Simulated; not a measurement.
# 1T-VS2 bilayer (AA) in a perpendicular field

Aim: how the 1T-VS2 bilayer (AA) screens a field along its normal, and what the field does to its bands. A positive field points along +c.

Calculated with an electronic-structure code; plane-wave DFT, PBE-D3(BJ), built-in PAW.

## (1) Starting point

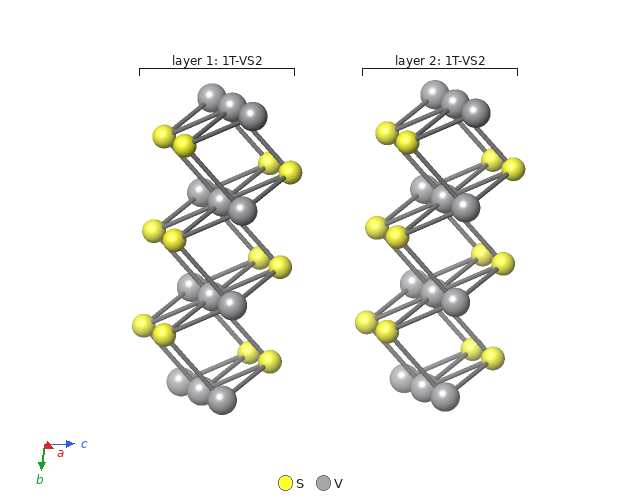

The cell as given, from the side, with the c axis across the page (sulfur yellow, vanadium grey). 2×3×1 cells are drawn. Some periodic images of atoms are drawn too.

The cell holds 6 atoms: 4 S and 2 V. Cell: a = 3.170 Å, b = 3.170 Å, c = 49.997 Å, α = 90.0°, β = 90.0°, γ = 120.0°. Regions: layer 1: 1T-VS2, 3 atoms (2 S and 1 V); layer 2: 1T-VS2, 3 atoms (2 S and 1 V). Vacuum lies along c.

## (2) Relaxing the slab

The starting cell is a guess, so the in-plane lattice and the atoms are relaxed first, with the slab cut off from its images along the normal.

Contents of input.yaml:

```yaml
crystal:
  lattice:
    - [3.17, 0.0, 0.0]
    - [-1.585, 2.74530053, 0.0]
    - [0.0, 0.0, 49.9969847385]
  atoms:
    - { symbol: S, position: [0.6666666667, 0.3333333333, 0.4050244251] }
    - { symbol: V, position: [0.0, 0.0, 0.4375113079], spin: 1.0 }
    - { symbol: S, position: [0.3333333333, 0.6666666667, 0.4699981907] }
    - { symbol: S, position: [0.6666666667, 0.3333333333, 0.5300018093] }
    - { symbol: V, position: [0.0, 0.0, 0.5624886921], spin: 1.0 }
    - { symbol: S, position: [0.3333333333, 0.6666666667, 0.5949755749] }
  periodic: [true, true, false]
magnetization:
  spin_polarized: true
kpoints:
  mp_grid: { grid: [12, 12, 1] }
hamiltonian:
  xc: pbe
  dispersion: d3bj
scf:
  occupations: { method: fermi_dirac, width: 0.05 }
  convergence: { dr2_threshold: 1.0e-09 }
relax:
  f_tol: 0.004
  max_steps: 90
  cell: {}
output:
  write_potential: true
  write_density: true
  volumetric_format: npy
```

Launch:

```console
$ dft run input.yaml --threads 4 --pin off --max-ram 6144MiB --backend cpu --events-out ev --progress --plain --runs-dir out
```

Numbers of over 12 decimals in the logs are rounded to 6 here.

The log of the run:

```text
Warning: relax.cell: scf.convergence.dr2_threshold = 1e-9 eV is looser than the 1.57839736399e-10 eV advised for a relaxation that steers and ends on the stress (1e-10 eV for each atom of the cell: 6, times the square of relax.cell.stress_2d_tol = 0.05 N/m over 19.5 Å (the atoms' height at the walk's start and 5 Å past either face), 2.564e-2 GPa, over a crystal's default 0.05). What an SCF threshold leaves in a stress goes as its square root, and in the free energy as the threshold itself, and one threshold admits the most on a small cell: [figures from the program's tests cut] Set scf.convergence.dr2_threshold to 1.57839736399e-10 eV or tighter. [rest of the remark cut]
Engine: dft, x86_64-unknown-linux-gnu
Pseudopotentials: kind: paw
Pseudopotential: S, paw, valence charge 6, recommended cutoff 420 eV (normal), S.paw
Pseudopotential: V, paw, valence charge 13, recommended cutoff 420 eV (normal), V.paw
Functional definition: PBE
  parameter kappa = 0.804
  parameter beta = 0.066725
  exchange = pbe_x(kappa = kappa, mu = beta*pi^2/3)
  correlation = pbe_c(beta = beta)
Crystal: 6 atoms, lattice volume = 435.104 Å³
Basis set: ecut = 420 eV, 8483 PW (Γ), exchange–correlation on 48×48×720 points (8 copies of the dense FFT grid, shifted against one another)
Bands: 32, of which v1, the nominal top of the filled ones, is band 25 counted from 1 (24 counted from 0)
Symmetry: 12 space group operations
Space group: P-3m1 (ITA 164), of the structure as read, at distance tolerance 7.6e-5 Å
Magnetic group: BNS 164.85 (UNI 1315), of the structure as read, at distance tolerance 7.6e-5 Å
k-points: 19 of 144
Non-local potential: S, projectors of the file, l = 0: 2, l = 1: 2, l = 2: 2
Non-local potential: V, projectors of the file, l = 0: 3, l = 1: 2, l = 2: 3, l = 3: 1
PAW form: soft (Blöchl's): semilocal exchange-correlation on the pseudo side does not see the compensation charge
PAW one-centre angular grid: S, 110 points (default); XC on 64 Gauss nodes
PAW one-centre angular grid: V, 590 points (default); XC on 64 Gauss nodes
Initial density: superposition of atomic densities (neutral atoms: chi_scale 0, normalization atom)
Starting moments: Σ|m| = 2 μB on 2 of 6 sites
Initial wavefunctions: pseudopotential atomic-orbital guess
Functional: x = pbe(κ = 0.804, μ = 0.219515), c = pbe(β = 0.066725)
SCF iter   1: F=—  HF=-9441.471630 eV  |F-HF|=—  |Δ(HF+E_count)|=         —  Δρ=1.88e-2 (↑1.88e-2 ↓1.29e-2)  dr2=4.70e0  dr2_m=1.08e-1  M=1.301 μB ∫|m|=1.809 μB  β_m=0.30  ethr=3.10e-3  ⟨swp⟩=14.2  Hψ=8545  notcnv=0
Mixer restart at iter 1: flushing history
preconditioner: auto → LDOS  [metal: Δε(μ)=0.017 eV  Ē_g=7.097 eV  σ=0.050 eV  W_gap=0.08  n_scr=30 (ndim 8)  ℏωp=10.4 eV  f_vac=0.730  D(μ)=2.52/eV (n_scr^D=16)]
spin=Collinear: LDOS preconditioning applied to the charge; magnetization (m = ρ↑ − ρ↓) channel mixes plain (no charge-response kernel on spin).
SCF iter   2: F=—  HF=-9439.944988 eV  |F-HF|=—  |Δ(HF+E_count)|=    1.53e0  Δρ=1.01e-2 (↑1.01e-2 ↓7.06e-3)  dr2=1.22e0  dr2_m=4.38e-2  M=1.299 μB ∫|m|=1.834 μB  β_m=0.42  ethr=3.10e-3  ⟨swp⟩=2.7  Hψ=2327  notcnv=0  defer=22
SCF iter   3: F=—  HF=-9439.608019 eV  |F-HF|=—  |Δ(HF+E_count)|=   3.37e-1  Δρ=3.00e-3 (↑3.00e-3 ↓2.67e-3)  dr2=8.42e-2  dr2_m=7.90e-3  M=1.274 μB ∫|m|=1.817 μB  β_m=0.59  ethr=2.45e-3  ⟨swp⟩=3.5  Hψ=2532  notcnv=0  defer=22
SCF iter   4: F=—  HF=-9439.657030 eV  |F-HF|=—  |Δ(HF+E_count)|=         —  Δρ=2.54e-3 (↑2.54e-3 ↓1.82e-3)  dr2=4.77e-3  dr2_m=1.85e-2  M=1.078 μB ∫|m|=1.577 μB  β_m=0.59  ethr=1.68e-4  ⟨swp⟩=3.4  Hψ=2647  notcnv=0  defer=22
SCF iter   5: F=—  HF=-9439.655450 eV  |F-HF|=—  |Δ(HF+E_count)|=   1.58e-3  Δρ=1.26e-3 (↑1.10e-3 ↓1.26e-3)  dr2=6.69e-4  dr2_m=5.42e-3  M=1.053 μB ∫|m|=1.525 μB  β_m=0.79  ethr=9.54e-6  ⟨swp⟩=3.1  Hψ=2687  notcnv=0  defer=20
SCF iter   6: F=—  HF=-9439.655962 eV  |F-HF|=—  |Δ(HF+E_count)|=   5.12e-4  Δρ=5.54e-4 (↑5.53e-4 ↓5.54e-4)  dr2=7.20e-5  dr2_m=1.21e-3  M=0.986 μB ∫|m|=1.404 μB  β_m=0.90  ethr=1.34e-6  ⟨swp⟩=3.3  Hψ=2655  notcnv=0  defer=20
SCF iter   7: F=—  HF=-9439.656153 eV  |F-HF|=—  |Δ(HF+E_count)|=   1.91e-4  Δρ=2.44e-4 (↑2.44e-4 ↓1.87e-4)  dr2=3.09e-5  dr2_m=1.81e-4  M=0.934 μB ∫|m|=1.312 μB  β_m=0.95  ethr=1.44e-7  ⟨swp⟩=3.6  Hψ=2908  notcnv=0  defer=18
SCF iter   8: F=—  HF=-9439.656218 eV  |F-HF|=—  |Δ(HF+E_count)|=   6.49e-5  Δρ=5.94e-5 (↑3.75e-5 ↓5.94e-5)  dr2=2.72e-5  dr2_m=5.70e-6  M=0.899 μB ∫|m|=1.256 μB  β_m=0.79  ethr=6.18e-8  ⟨swp⟩=3.4  Hψ=2861  notcnv=0  defer=18
SCF iter   9: F=—  HF=-9439.656212 eV  |F-HF|=—  |Δ(HF+E_count)|=   5.62e-6  Δρ=1.70e-5 (↑1.53e-5 ↓1.70e-5)  dr2=3.74e-7  dr2_m=9.78e-7  M=0.891 μB ∫|m|=1.243 μB  β_m=0.90  ethr=5.44e-8  ⟨swp⟩=2.8  Hψ=2317  notcnv=0  defer=16
SCF iter  10: F=—  HF=-9439.656214 eV  |F-HF|=—  |Δ(HF+E_count)|=   1.87e-6  Δρ=8.14e-6 (↑8.14e-6 ↓4.56e-6)  dr2=5.23e-7  dr2_m=7.40e-8  M=0.887 μB ∫|m|=1.237 μB  β_m=0.84  ethr=7.48e-10  ⟨swp⟩=3.7  Hψ=3197  notcnv=0  defer=16
SCF iter  11: F=—  HF=-9439.656214 eV  |F-HF|=—  |Δ(HF+E_count)|=   1.79e-8  Δρ=2.20e-6 (↑2.20e-6 ↓1.39e-6)  dr2=4.72e-8  dr2_m=4.46e-9  M=0.886 μB ∫|m|=1.237 μB  β_m=0.78  ethr=7.48e-10  ⟨swp⟩=2.3  Hψ=2209  notcnv=0  defer=16
SCF iter  12: F=—  HF=-9439.656214 eV  |F-HF|=—  |Δ(HF+E_count)|=   3.55e-9  Δρ=5.30e-7 (↑5.30e-7 ↓3.20e-7)  dr2=8.64e-10  dr2_m=5.37e-10  M=0.886 μB ∫|m|=1.236 μB  β_m=0.89  ethr=9.44e-11  ⟨swp⟩=3.5  Hψ=2573  notcnv=0  defer=16
SCF iter  13: F=-9439.656214 eV  HF=-9439.656214 eV  |F-HF|=3.64e-10  |Δ(HF+E_count)|=   9.84e-9  Δρ=1.11e-7 (↑1.11e-7 ↓7.00e-8)  dr2=9.12e-11  dr2_m=2.09e-11  M=0.886 μB ∫|m|=1.237 μB  ethr=1.73e-12  ⟨swp⟩=7.4  Hψ=9217  notcnv=0
SCF 1 converged in 13 iterations: F = -9439.656214 eV  dr2 = 9.12e-11
  greatest PAW one-centre occupation: 1.000 electrons in one spin orbital (limit 2), on the V atom at site 4 (counted from 0), in its partial waves of l = 0
relax step   1: F+E_penalty+E_count = -9439.65621385 eV  Δ(F+E_penalty+E_count) = +0.000e0 eV  max|allowed force component| = 1.983e0 eV/Å  Δτ_max = 0.0000 Å  P = -9.463 N/m  Ω = 435.104 Å³  fix = [c, alpha, beta]  reactions: c -0.000 N/m  (13 SCF iters, accepted)
Crystal: 6 atoms, lattice volume = 439.083 Å³
Basis set: ecut = 420 eV, 8675 PW (Γ), exchange–correlation on 48×48×720 points (8 copies of the dense FFT grid, shifted against one another)
Initial density: handed on by an earlier stage of this run
Starting moments: Σ|m| = 2 μB on 2 of 6 sites; this step starts from the density that it was given
Initial wavefunctions: those handed on with the density
[...]
relax step   5: F+E_penalty+E_count = -9440.39353432 eV  Δ(F+E_penalty+E_count) = -1.048e-2 eV  max|allowed force component| = 1.148e-1 eV/Å  Δτ_max = 0.0800 Å  P = -0.050 N/m  Ω = 426.311 Å³  energy of the carried Pulay correction = +2.896e-4 eV  fix = [c, alpha, beta]  reactions: c -0.000 N/m  (12 SCF iters, accepted)
[...]
relax step   6: F+E_penalty+E_count = -9440.39423642 eV  Δ(F+E_penalty+E_count) = -7.021e-4 eV  max|allowed force component| = 1.749e-2 eV/Å  Δτ_max = 0.0157 Å  P = +0.031 N/m  Ω = 425.675 Å³  energy of the carried Pulay correction = +3.108e-4 eV  fix = [c, alpha, beta]  reactions: c +0.000 N/m  (10 SCF iters, accepted)
[...]
relax step   7: F+E_penalty+E_count = -9440.39426262 eV  Δ(F+E_penalty+E_count) = -2.620e-5 eV  max|allowed force component| = 6.326e-4 eV/Å  Δτ_max = 0.0017 Å  P = +0.004 N/m  Ω = 425.914 Å³  energy of the carried Pulay correction = +3.028e-4 eV  fix = [c, alpha, beta]  reactions: c +0.000 N/m  (8 SCF iters, accepted)
Initial wavefunctions: pseudopotential atomic-orbital guess (no wavefunctions were taken with the density)
iter 1 solved again at ethr=9.93e-8 eV; its pass at ethr=3.10e-3 eV (dr2=4.97e-5 eV) is discarded
SCF iter   1: F=—  HF=-9440.393994 eV  |F-HF|=—  |Δ(HF+E_count)|=         —  Δρ=6.67e-6 (↑6.62e-6 ↓6.67e-6)  dr2=5.54e-7  dr2_m=1.99e-11  M=-0.000 μB ∫|m|=0.000 μB  β_m=0.65  ethr=9.93e-8  ⟨swp⟩=6.4  Hψ=14806  notcnv=0
preconditioner: auto → LDOS  [metal: Δε(μ)=0.062 eV  Ē_g=6.974 eV  σ=0.050 eV  W_gap=0.30  n_scr=26 (ndim 8)  ℏωp=10.5 eV  f_vac=0.752  D(μ)=4.07/eV (n_scr^D=20)]
spin=Collinear: LDOS preconditioning applied to the charge; magnetization (m = ρ↑ − ρ↓) channel mixes plain (no charge-response kernel on spin).
SCF iter   2: F=—  HF=-9440.393904 eV  |F-HF|=—  |Δ(HF+E_count)|=   9.02e-5  Δρ=3.82e-6 (↑3.73e-6 ↓3.82e-6)  dr2=2.12e-7  dr2_m=1.60e-11  M=-0.000 μB ∫|m|=0.000 μB  β_m=0.55  ethr=1.11e-9  ⟨swp⟩=3.2  Hψ=2862  notcnv=0
SCF iter   3: F=—  HF=-9440.393904 eV  |F-HF|=—  |Δ(HF+E_count)|=   2.17e-8  Δρ=9.19e-7 (↑8.67e-7 ↓9.19e-7)  dr2=1.08e-8  dr2_m=1.63e-11  M=-0.000 μB ∫|m|=0.000 μB  β_m=0.59  ethr=4.23e-10  ⟨swp⟩=2.9  Hψ=1809  notcnv=0
SCF iter   4: F=—  HF=-9440.393904 eV  |F-HF|=—  |Δ(HF+E_count)|=   9.68e-8  Δρ=2.94e-7 (↑2.69e-7 ↓2.94e-7)  dr2=4.74e-10  dr2_m=1.21e-11  M=-0.000 μB ∫|m|=0.000 μB  β_m=0.63  ethr=2.17e-11  ⟨swp⟩=3.5  Hψ=2793  notcnv=0
SCF iter   5: F=-9440.393904 eV  HF=-9440.393904 eV  |F-HF|=6.17e-9  |Δ(HF+E_count)|=   3.14e-8  Δρ=1.47e-7 (↑1.14e-7 ↓1.47e-7)  dr2=3.32e-10  dr2_m=2.48e-12  M=-0.000 μB ∫|m|=0.000 μB  ethr=1.00e-12  ⟨swp⟩=10.3  Hψ=9710  notcnv=0
the starting moments were not kept: the SCF closed with an absolute magnetisation of 4.1e-5 μB, where they sum to 2 μB in size (2 sites). That is at most 0.1 of that sum. Measured as dr2_m measures the in/out step, that magnetisation stands 4.3e-10 eV from none, at or under the dr2_threshold of 1.0e-9 eV: it is no larger than a step whose dr2_m would equal this threshold.
SCF 8 converged in 5 iterations: F = -9440.393904 eV  dr2 = 3.32e-10
relax step   8: F+E_penalty+E_count = -9440.39390420 eV  Δ(F+E_penalty+E_count) = +3.584e-4 eV  max|allowed force component| = 6.462e-4 eV/Å  Δτ_max = 0.0000 Å  P = +0.011 N/m  Ω = 425.914 Å³  fix = [c, alpha, beta]  reactions: c +0.000 N/m  stress off target by 1.09e-2 N/m on what of the cell is left free  SCF on the basis re-selected at this cell (its energy is not comparable with the rows above)  (5 SCF iters)
basis re-selected at this cell: Δ(F+E_penalty+E_count) = +3.584e-4 eV, ΔP = +0.007 N/m vs the last step (what re-selecting the basis moved, of the pressure what is left beyond the Pulay correction that the steps carried, after the strain that the cell walked since its last selection, with what the two solves' SCF thresholds leave and, on support functions, any second-order correction that the steps lacked; it is no m [...]
WARN: The input density's exchange-correlation potential varies sharply where the density is thin. Do not read a vacuum level from v_tot or v_xc, or from such a field of the output density. On a cell that repeats whose density bears no net charge and no dipole along the vacuum's axis use v_es (v_loc + v_h of the components); under efield.dipole_correction with no amplitude use v_es + v_field, which holds any external [...]
SCF converged after 5 iterations
Magnetization: -0.0000 μB (25.0000 up, 25.0000 down)
Absolute magnetization: 0.0000 μB (∫|ρ↑−ρ↓|, with the PAW one-centre terms)
Spin contamination: 0.0000 ħ² per cell (⟨S²⟩ above its minimum at these occupations)
Per-site moments (μB) at R_I (Å): [(9.94132472684914e-7, 0.966802), (-1.4087287049311469e-5, 0.959653), (8.052361189822777e-7, 0.959653), (8.052361189765313e-7, 0.959653), (-1.4087287049227057e-5, 0.959653), (9.941324726838603e-7, 0.966802)]
Free energy (F): -9440.393904 eV
Harris-Foulkes:  -9440.393904 eV  (|F-HF|=6.17e-9)
Internal energy: -9440.359590 eV  (E = F + TS)
E sigma→0 (E₀):  -9440.376747 eV
Entropy (-TS):   -0.034314 eV (-5.719 meV/atom)
Fermi energy:    -5.520177 eV
--- Per-component energies (eV) ---
  E_band       = -1183.460619
  E_kinetic    = 1102.854210
  E_local      = -242549.080941  (includes V_loc(G=0)·N_el)
  E_nonlocal   = 20.080213
  E_hartree    = 120669.107364
  E_xc         = -651.164220
  E_vxc        = -683.037169  (∫ρ·V_xc dr)
  E_paw        = -4624.919880  (= ΣΔE_a)
  E_vpaw       = -412.494061  (= ΣTr[D̂ρ^β])
  E_aug_tail   = 0.000528  (compensation charges beyond the density's cutoff)
  E_ewald      = 116594.962734
  E_disp       = -2.199599  (pairwise vdW)
  E_smearing   = -0.034314  (= −TS)
  E_closure    = 0.000000  (closes the sum)
  Σ components = -9440.393904   (vs F -9440.393904, Δ=0.00e0)
--- Forces (eV/Å), atoms counted from 1 ---
  atom   1  S     -0.00000000    -0.00000000     0.00051362
  atom   2  V      0.00000000    -0.00000000    -0.00064617
  atom   3  S      0.00000000     0.00000000     0.00052992
  atom   4  S      0.00000000     0.00000000    -0.00052992
  atom   5  V      0.00000000     0.00000000     0.00064617
  atom   6  S      0.00000000     0.00000000    -0.00051362
  max |Σ_I F_I| component: 2.31e-18 eV/Å
--- 2D stress c σ (N/m, compression-positive) ---
        0.010862      -0.000000      -0.000000
       -0.000000       0.010862      -0.000000
       -0.000000      -0.000000       0.000000
  P = ½ c Tr σ = 0.0109 N/m
--- Band table (eV; the first three rows and the last of 38) ---
  k-point 0 ↑: bands = [... 21 lower, -5.6212, -5.6129, -5.6129, -5.5527, -5.0456, -5.0456, -4.9321, -4.9321, ... 3 higher]
  k-point 1 ↑: bands = [... 21 lower, -6.1920, -6.0000, -5.9469, -5.5906, -5.2858, -4.7864, -4.7292, -4.6467, ... 3 higher]
  k-point 2 ↑: bands = [... 21 lower, -6.6298, -6.4861, -6.4037, -5.7113, -5.4739, -4.6224, -4.4302, -4.3373, ... 3 higher]
  k-point 18 ↓: bands = [... 21 lower, -8.6515, -8.4227, -8.4227, -4.6284, -4.6284, -4.5063, -4.5005, -4.3512, ... 3 higher]
  the weakly bound empty levels are not read free of the cell's end (no_gap_told)
--- Relaxed structure (7 steps of the walk, 7 accepted, 1 SCFs on fresh bases) ---
  F+E_penalty+E_count = -9440.39390420 eV   max|allowed force component| = 6.462e-4 eV/Å   (the final SCF, on the basis selected at the relaxed cell)
  cell:  # Å, volume = 425.9136 Å³
    - [3.136343, 0, 0]
    - [-1.568171, 2.716153, 0]
    - [0, 0, 49.9969847385]
  atoms:
    - { symbol: S, position: [0.666667, 0.333333, 0.414010] }
    - { symbol: V, position: [-7.310132988564409e-18, 0, 0.443773] }
    - { symbol: S, position: [0.333333, 0.666667, 0.472988] }
    - { symbol: S, position: [0.666667, 0.333333, 0.527012] }
    - { symbol: V, position: [7.31013298856441e-18, 0, 0.556227] }
    - { symbol: S, position: [0.333333, 0.666667, 0.585990] }
```

Run time: 73 s. Hardware: 4 threads of Intel Xeon 6975P-C (Granite Rapids), shared host; peak memory 1.2 GiB.

The steps of the relaxation:

| step | energy less that of the first step (eV) | largest force component (eV/Å) | volume (Å³) |
| --- | --- | --- | --- |
| 1 | 0.0000 | 1.9826 | 435.10 |
| 2 | -0.6504 | 0.1192 | 439.08 |
| 3 | -0.7259 | 0.1567 | 428.51 |
| 4 | -0.7268 | 0.1564 | 424.55 |
| 5 | -0.7373 | 0.1148 | 426.31 |
| 6 | -0.7380 | 0.0175 | 425.67 |
| 7 | -0.7380 | 0.0006 | 425.91 |
| 8* | -0.7377 | 0.0006 | 425.91 |

Relaxation steps marked * repeat the geometry before them on a plane-wave basis chosen anew for their cell, so energy and pressure can jump there.

The run keeps the 12 symmetry operations that it works with, so distortions that break them were not tested.

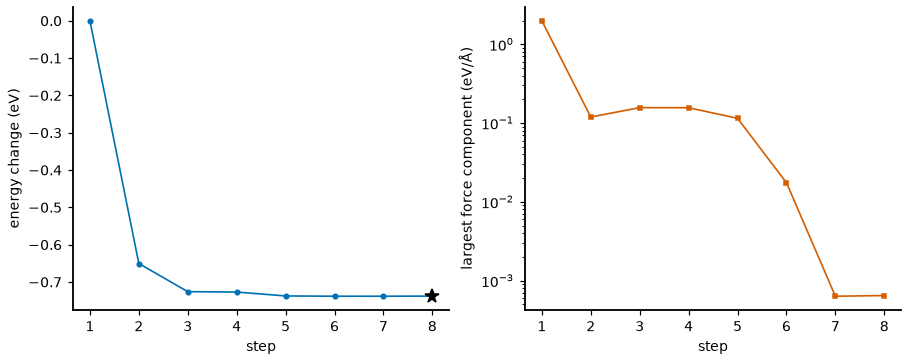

Energy and largest force along the relaxation. Stars mark steps on a basis chosen anew.

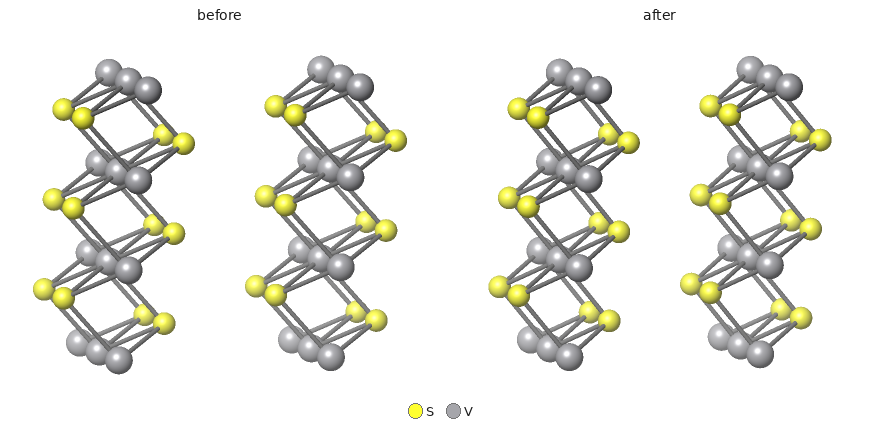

The structure before and after the relaxation, drawn at the same scale.

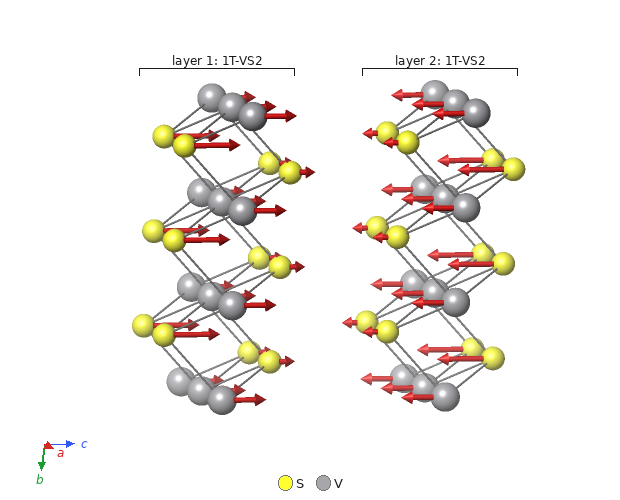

Displacements in the relaxation, exaggerated, measured against the changing cell; the longest in the cell stands for 0.45 Å. 2×3×1 cells are drawn. Some periodic images of atoms are drawn too.

| cell as run | before | after | change |
| --- | --- | --- | --- |
| a (Å) | 3.170 | 3.136 | -1.1 % |
| b (Å) | 3.170 | 3.136 | -1.1 % |

The atoms that moved most (Å, along periodic axes as changes of fractional coordinates times the final cell, across vacuum about the mean position):

| atom | dx | dy | dz | length |
| --- | --- | --- | --- | --- |
| S6 | 0.000 | 0.000 | -0.449 | 0.449 |
| S1 | 0.000 | 0.000 | 0.449 | 0.449 |
| V2 | 0.000 | 0.000 | 0.313 | 0.313 |
| V5 | 0.000 | 0.000 | -0.313 | 0.313 |
| S4 | 0.000 | 0.000 | -0.149 | 0.149 |
| S3 | 0.000 | 0.000 | 0.149 | 0.149 |

The relaxed structure:

```cif
data_structure
_symmetry_space_group_name_H-M 'P 1'
_symmetry_Int_Tables_number 1
_cell_length_a 3.1363
_cell_length_b 3.1363
_cell_length_c 49.9970
_cell_angle_alpha 90.000
_cell_angle_beta 90.000
_cell_angle_gamma 120.000
_cell_volume 425.91
loop_
_atom_site_label
_atom_site_type_symbol
_atom_site_fract_x
_atom_site_fract_y
_atom_site_fract_z
_atom_site_occupancy
S1 S 0.66667 0.33333 0.41401 1
V2 V 0.00000 0.00000 0.44377 1
S3 S 0.33333 0.66667 0.47299 1
S4 S 0.66667 0.33333 0.52701 1
V5 V 0.00000 0.00000 0.55623 1
S6 S 0.33333 0.66667 0.58599 1
```

This step gave:

* energy at zero smearing: -9440.3767 eV

The lattice constant a goes from 3.170 to 3.136 Å.

(Continued in part 2 of 3.)

[Logs are printed without paths, hosts, clocks, repeated set-up lines and the standing remarks that a program may print on its own settings, such as how far it seeks lower states.]

[Hosts, paths, dates, database ids (printed as entryN), source tags and the programs' standing remarks are cut or masked in the printed files.]

[Maps of the electrostatic potential energy from the program leave out the sawtooth potential of an applied field or a dipole correction, so their vacuum need not be flat; planar profiles and work functions include it.]
